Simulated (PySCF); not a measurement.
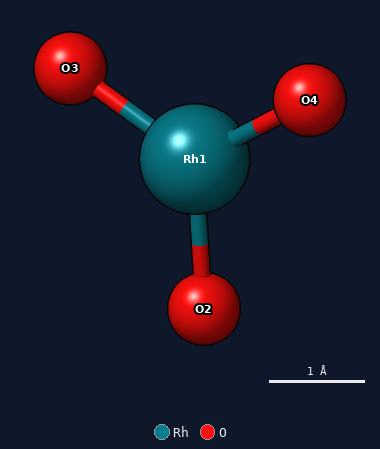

Fig. 1: The structure (ball-and-stick view, seen at an oblique angle; atoms are numbered from 1 in the order of the input). Sticks mark near contacts. Bond lengths as drawn: O–Rh 1.67 Å.

**RhO$_{3}$ (charge +1): frequency calculation**

- system: RhO$_{3}$, charge +1
- method: RKS-based B3LYP, Rh def2-SVP with ECP28, O def2-SVP; non-relativistic Hamiltonian with a scalar-relativistic core potential; density fitting (PySCF 2.14.0)

### Input
```python
from pyscf import gto, scf, dft
mol = gto.M(atom='''
Rh     0.000000    -0.000000     0.000000
O      1.673107     0.000019     0.000000
O     -0.836570     1.448944     0.000000
O     -0.836537    -1.448963     0.000000''',
    basis={'Rh': 'def2-SVP', 'O': 'def2-SVP'},
    ecp={'Rh': 'def2-SVP'},
    charge=1, spin=0)
mf = dft.RKS(mol, xc='B3LYP')
mf.grids.atom_grid = (75, 302)
aux = {'Rh': 'def2-universal-JKFIT', 'O': 'def2-universal-JKFIT'}
mf = mf.density_fit(auxbasis=aux)
mf.conv_tol = 1e-09
mf.diis_space = 10
mf.max_cycle = 60
mf.verbose = 4
mf.kernel()
```

The script is an equivalent of the set-up of the self-consistent field. The run itself was carried out by a driver, which started from the orbitals of the step before it where there was one and computed the further properties.

Run on 2 threads of Arm Neoverse N1, 98 GiB of memory available, shared host.

Command:
```bash
OMP_NUM_THREADS=2 python axn.py task.json out
```

### The program's output
```
init E= -335.486425828941
  HOMO = -0.629572326645398  LUMO = -0.518014724241778  gap/eV = 3.03564
cycle= 1 E= -335.486425828758  delta_E= 1.82e-10  |g|= 3.05e-05  |ddm|= 2.14e-05
  HOMO = -0.629573303896578  LUMO = -0.518019001743559  gap/eV = 3.03555
cycle= 2 E= -335.486425821476  delta_E= 7.28e-09  |g|= 0.000193  |ddm|= 0.000136
  HOMO = -0.629572667329963  LUMO = -0.518015181249534  gap/eV = 3.03563
cycle= 3 E= -335.486425828935  delta_E= -7.46e-09  |g|= 6.93e-06  |ddm|= 0.000118
  HOMO = -0.629572476286128  LUMO = -0.518015114273158  gap/eV = 3.03563
cycle= 4 E= -335.486425828946  delta_E= -1.08e-11  |g|= 6.93e-08  |ddm|= 4.06e-06
  HOMO = -0.629572497988395  LUMO = -0.518015136823125  gap/eV = 3.03563
Extra cycle  E= -335.486425828945  delta_E= 6.82e-13  |g|= 1.96e-07  |ddm|= 1.96e-07
converged SCF energy = -335.486425828945
```

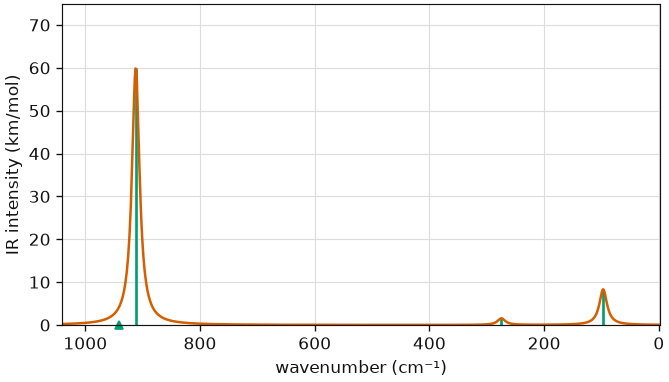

Fig. 2: Harmonic infrared spectrum, unscaled: sticks (degenerate modes added up, dark ones marked on the axis) with a Lorentzian envelope of 16 cm⁻¹ full width, scaled to the tallest stick. 6 modes from 97 to 940 cm⁻¹, none imaginary. The strongest line is at 912 cm⁻¹ (60 km/mol). All modes, in cm⁻¹ (km/mol): 97 (8.3), 274 (0.8), 274 (0.8), 912 (30), 912 (30), 940 (0.0).

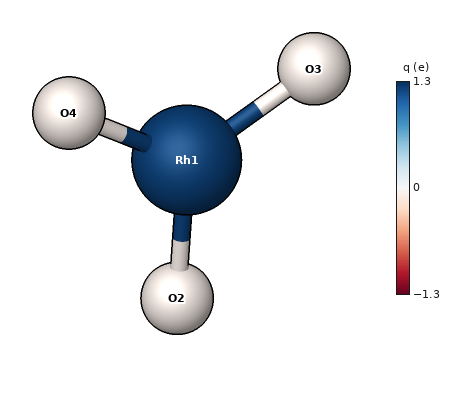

Fig. 3: Mulliken charges, as the colour of each atom (ball-and-stick view, seen at a tilt; atoms are numbered from 1 in the order of the input). By element: Rh +1.21 and O −0.07 e.

### Summary

| quantity | value |
| --- | --- |
| outcome | converged |
| total energy | −335.486426 hartree |
| HOMO | −17.13 eV |
| LUMO | −14.10 eV |
| zero-point energy | 0.007769 hartree |
| wavenumbers, lowest and highest | 97 and 940 cm⁻¹ |
| wall time | 22 s (CPU time 40 s) |
| peak memory | 0.88 GiB |
